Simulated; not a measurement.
# Electrostatic potential of Na/Al(111)

A slab of Na/Al(111) between vacuum on both sides (PBE, 6 × 6 k-points in the plane). The curve is the electrostatic potential energy of an electron, averaged over planes parallel to the surface; zero is the Fermi level.

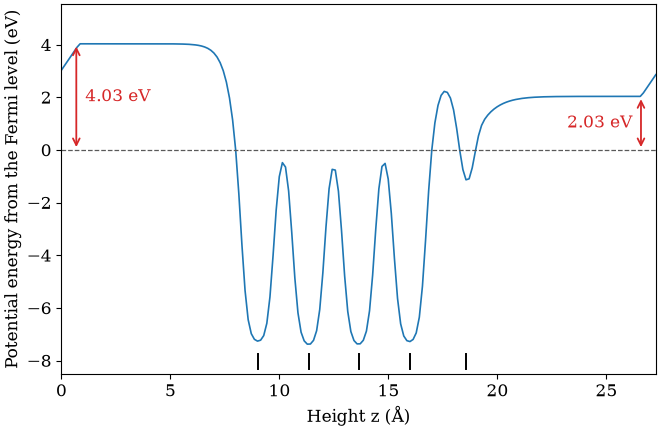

Away from the slab the potential is flat, and its height above the Fermi level is the work function: 2.03 eV on the upper face and 4.03 eV on the lower one. The difference of 2.00 eV is the step that the slab's dipole makes between its two sides. The kink at the cell's edge is the counter-step of the dipole correction. The ticks at the foot mark the five atomic layers, the adsorbate among them, 9.6 Å from the first to the last. There is one Na atom to 28.4 Å² of surface. Na sits on the upper face alone, in fcc hollows; whether it would rather sit elsewhere isn't told here. The lower face is bare. Near the atoms the curve depends on how their cores are smoothed; only its flat parts count here. With so few layers the work function can still change by about a tenth of an eV as the slab grows.

Values given without a source come from calculations.

Run time: 51 s on 2 threads of Arm Neoverse V1, shared host (relaxation of atoms and DOS, PBE, NaAl16, 17 atoms, k-mesh 6×6×1, cutoff 420 eV).
